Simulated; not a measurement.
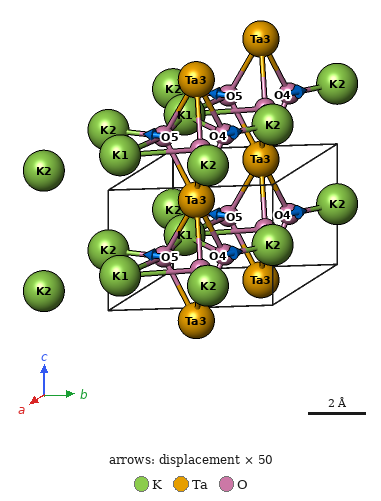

A relaxation of crystalline K2TaO3 (a generated structure, set up in P-6m2) (coarse preliminary run). The starting structure is drawn; blue arrows show the displacements (the part carried along by the change of the cell is left out), magnified 50 times.

Style: ball-and-stick. Shown: the cell of the calculation, repeated 2 × 1 × 2 with one cell outlined, slightly off an axis.

All numbers below come from an electronic-structure code, DFT PBE, scalar-relativistic, plane waves, PAW.

Input
```yaml
crystal:
  lattice:
    - [5.89007783, 0.0, 0.0]
    - [-2.94503892, 5.10095703, 0.0]
    - [0.0, 0.0, 4.45230352]
  atoms:
    - { symbol: K, position: [0.66666667, 0.33333333, 0.5] }
    - { symbol: K, position: [0.0, 0.0, 0.5] }
    - { symbol: Ta, position: [0.33333333, 0.66666667, 0.0], spin: 1.0 }
    - { symbol: O, position: [0.20951658, 0.79048342, 0.5] }
    - { symbol: O, position: [0.20951658, 0.41903316, 0.5] }
    - { symbol: O, position: [0.58096684, 0.79048342, 0.5] }
basis:
  ecutwfc: 420
kpoints:
  mp_grid: { grid: [3, 3, 4] }
hamiltonian:
  xc: pbe
scf:
  occupations: { method: gaussian, width: 0.1 }
  lower_state_search: "off"
output:
  forces: true
  stress: true
  eigenvalues: true
  populations: true
magnetization:
  spin_polarized: true
relax:
  adjacent_minimum: "off"
  f_tol: 0.04
  max_steps: 70
  cell: { stress_tol: 0.4 }
```

Run as
```bash
dft run input.yaml --threads 1 --pin off --max-ram 2560MiB --backend cpu --events-out ev --progress --plain --runs-dir out
```

### What did the optimiser do to the structure, and how much energy did it gain?

The largest moves relative to the cell, 0.016 Å, are those of O4, O5 and O6. O6 goes along [2 1 0]. Ta and K stay in place. The volume changes by −12.9 %, with a = b 5.890 → 6.829 Å (+15.9 %), c 4.452 → 2.884 Å (−35.2 %). Some distances before and after: K1–K1 4.452 → 2.884 Å, Ta3–Ta3 4.452 → 2.884 Å, K1–K2 3.401 → 3.943 Å, Ta3–O4 2.560 → 2.067 Å. Bond angles that change, for instance: O4–Ta3–O4 120.9° → 88.5°, Ta3–O5–Ta3 120.9° → 88.5°, K2–O5–Ta3 119.6° → 135.8°. The space group stays P-6m2 (No. 187). After 12 accepted moves (15 points after the start) the energy has fallen by 11.687 eV per cell of the calculation. Largest force component: 0.69 eV/Å at the start, 0.0027 eV/Å at the end. Pressure: −3.10 GPa at the start and −0.09 GPa at the end. At 3 points the geometry stayed and the basis and grid were re-selected for the new cell (energy shift of 0.150 eV per cell of the calculation at most each time). The run may lie on a higher electronic state than the lowest, so the end point isn't shown to be the ground-state structure. The run took 2.8 min on 1 thread of Intel(R) Xeon(R) Platinum 8488C (Sapphire Rapids) (shared host), peak memory 0.52 GiB.
